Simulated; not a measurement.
# Atomic motion in the optical modes of GeCl₂

GeCl₂, trigonal, space group P3̄m1 (No. 164). Drawn are two of the zone-centre modes. The arrows give direction and relative size of each atom's displacement. Modes computed with PBEsol by linear response (a plane-wave cutoff of 420 eV and 9 × 9 × 4 k-points).

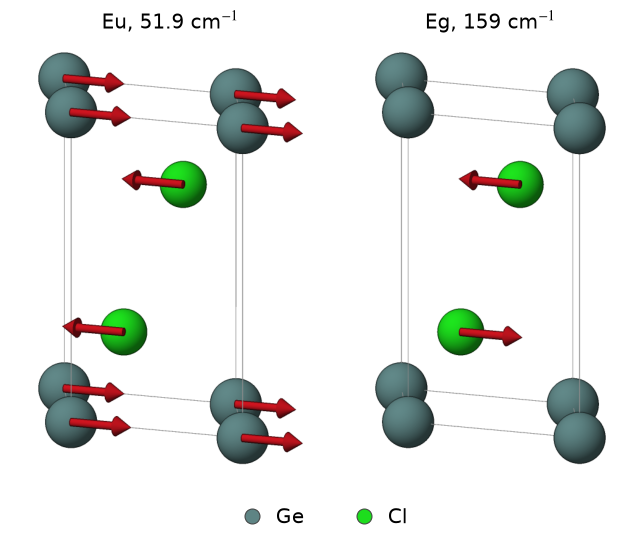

- The Eu mode at 51.9 cm⁻¹ is twofold, so the motion can also point elsewhere; in it Cl has 51 % of the kinetic energy. It absorbs infrared light.
- The Eg mode at 159 cm⁻¹ is twofold, so the motion can also point elsewhere; in it only Cl atoms move. It absorbs no infrared light.
- The electric field that a polar vibration sets up near the zone centre splits off a longitudinal mode at a higher frequency, which isn't drawn here.

This is a hypothetical crystal: its structure was drawn up for calculations, not measured. Its layers are held together partly by dispersion forces, which PBEsol leaves out, so spacings and soft modes between them are uncertain.

Cost of the run (DFPT phonons, PBEsol, GeCl2, 3 atoms, k-mesh 9×9×4, cutoff 420 eV): 37 s of wall time on 4 threads of Arm Neoverse V1, shared host.
